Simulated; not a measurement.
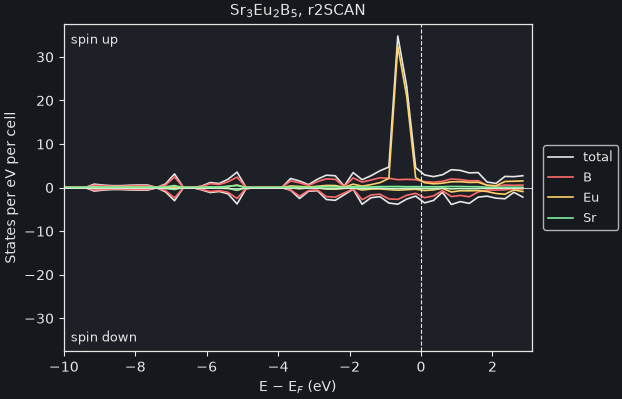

Figure made from data computed with an electronic-structure code.

Density of states. Energies are counted from the Fermi level. The partial curves are projected on Löwdin-orthogonalised atomic shells. Spin-down states are drawn negative.

This input was run:

```
crystal:
  lattice:
    - [0.004507, 4.452924, 0.002679]
    - [0.703923, -2.22225, 5.79111]
    - [7.220813, -2.219123, 0.00046]
  atoms:
    - { symbol: Eu, position: [0.050176, 0.432936, 0.231646], spin: 7.0 }
    - { symbol: Eu, position: [0.386103, 0.560309, 0.772969], spin: 7.0 }
    - { symbol: Sr, position: [0.86266, 0.859259, 0.403946] }
    - { symbol: Sr, position: [0.602095, 0.123407, 0.596223] }
    - { symbol: B, position: [0.467012, 0.064222, 0.884165] }
    - { symbol: B, position: [0.521421, 0.928695, 0.118833] }
    - { symbol: Sr, position: [0.002964, 0.001528, 0.006225] }
    - { symbol: B, position: [0.722471, 0.491588, 0.492689] }
    - { symbol: B, position: [0.355592, 0.977692, 0.311517] }
    - { symbol: B, position: [0.068897, 0.01869, 0.688432] }
kpoints:
  mp_grid: { grid: [5, 3, 3], shift: [0.5, 0.5, 0.0] }
magnetization:
  spin_polarized: true
scf:
  occupations: { method: fermi_dirac }
  lower_state_search: "off"
  max_iter: 200
hamiltonian:
  pseudopotentials: { kind: paw }
  xc: r2scan
basis:
  ecutwfc: 500
  fft_grid_basis: typed
output:
  forces: true
  stress: true
  eigenvalues: true
  bader: true
  populations: true
  elf: true
  write_potential: true
  volumetric_format: npy
  dos:
    e_range: [-12, 8]
    de: 0.05
    projected: { site_lists: { B: [B], Eu: [Eu], Sr: [Sr] } }
checkpoint:
  read: saved_state
```

### Metal or insulator, and how many states lie at the Fermi level?

It is a metal. The density of states at the Fermi level isn't well fixed here: it changes fast, and within 0.3 eV it runs from 5.7 to 18 per eV and cell.

### What do the unequal spin channels mean for the moment?

The two spin channels differ: the cell has a net moment of 14.3 μB, with spin up in the majority.

The structure was built from a prototype or by substitution, so it need not be a known phase. The atoms aren't at rest in this cell (largest force 5.7 eV/Å), so the relaxed material can differ. The cell is at 20 GPa in this functional. Spin-orbit coupling is left out, which matters for Eu.

Run time: the run behind this (10 atoms in its input) needed 3.8 min of wall time on 2 threads (processor not recorded). The program was a development build.
